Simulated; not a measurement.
# The band structure of MoSi₂N₄ monolayer

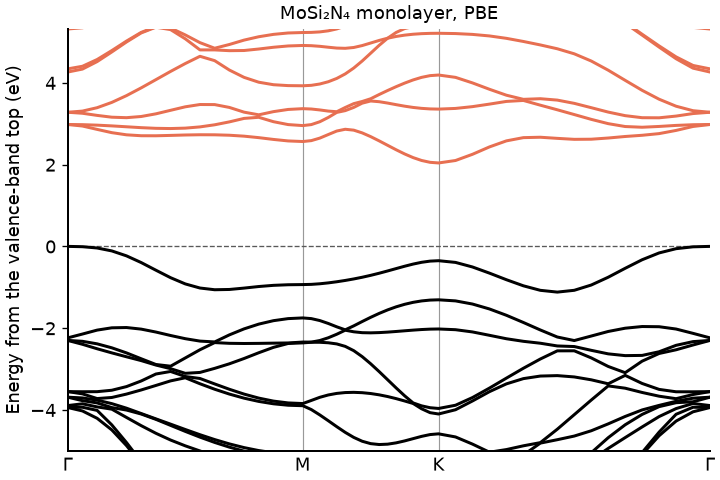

MoSi₂N₄ monolayer, with a = 2.886 Å in the plane. The plot shows bands taken from a PBE calculation by the program (a plane-wave cutoff of 420 eV and 18 × 18 × 1 k-points). Zero is the top of the valence band.

On the lines shown, the highest filled state is at Γ, the lowest empty one at K. The gap between them is 2.04 eV and indirect; the smallest vertical gap is 2.39 eV, at K. The uppermost valence band stands alone and spans 1.1 eV. PBE as a rule gives too small a gap, so the measured one is probably larger. The run leaves out spin–orbit coupling, which splits some of these bands by up to a few tenths of an eV.

| point | highest filled (eV) | lowest empty (eV) | difference (eV) |
| --- | --- | --- | --- |
| Γ | 0.00 | 2.98 | 2.98 |
| M | −0.93 | 2.56 | 3.50 |
| K | −0.35 | 2.04 | 2.39 |

Cost of the run (SCF, bands and DOS, PBE-D3(BJ), Si2MoN4, 7 atoms, k-mesh 18×18×1, cutoff 420 eV): 26 s of wall time on 2 threads of Arm Neoverse V1, shared host.
